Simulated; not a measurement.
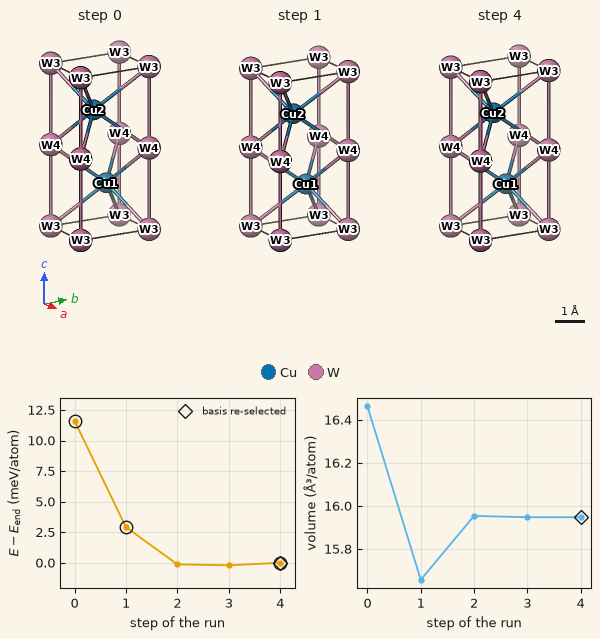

Frames of a relaxation of solid CuW (a generated structure, set up in P6_3/mmc) (coarse preliminary run), marked on the history of the run. Style: ball-and-stick. Shown: the cell of the calculation, slightly off an axis.

Computed with DFT PBE, scalar-relativistic, plane waves, PAW. (plane-wave cutoff 420 eV; k-point mesh 6 × 6 × 4; occupations gaussian; smearing width 0.1 eV; no spin polarisation; cell and atoms relaxed; force threshold 0.04 eV/Å; at most 70 steps)

**Describe the path.**

The atoms keep their places relative to the cell (all moves are under 0.005 Å). Cell: a = b 3.598 → 3.586 Å (−0.4 %), c 5.872 → 5.729 Å (−2.4 %). Volume −3.1 %. Near-neighbour distances that change, for instance: W3–W4 2.936 → 2.864 Å, Cu1–W3 2.544 → 2.517 Å. The space group stays P6_3/mmc (No. 194). Over 3 accepted moves (4 points after the start) the energy falls by 11.6 meV per atom. All forces vanish by symmetry, so only the cell relaxes. The pressure goes from −5.91 to 0.04 GPa. The SCF was repeated once at an unchanged geometry on a basis and grid sized afresh for the cell, which shifted the energy by 0.2 meV per atom at most. Energy changes below include the shifts from bases selected anew. From step 0 to 1: volume −4.9 %, energy −8.7 meV per atom. From step 1 to 4: volume +1.9 %, energy −2.9 meV per atom.

```csv
step,"E − E(0), meV/atom","pressure, GPa","volume, Å³/atom",note
0,0.00,-5.91,16.462,
1,-8.70,3.57,15.657,
2,-11.74,-0.13,15.954,
3,-11.82,0.04,15.947,
4,-11.61,0.04,15.947,"same geometry, new basis"
```

The PBE cell relaxation behind this (4 atoms in its input) took 17 s of wall time on one thread of Intel Xeon Platinum 8259CL (Skylake/Cascade Lake), with a peak memory of 0.43 GiB. Command: `dft run input.yaml --threads 1 --pin off --max-ram 2560MiB --backend cpu --events-out ev --progress --plain --runs-dir out`. The host was shared, and the program was a development build.
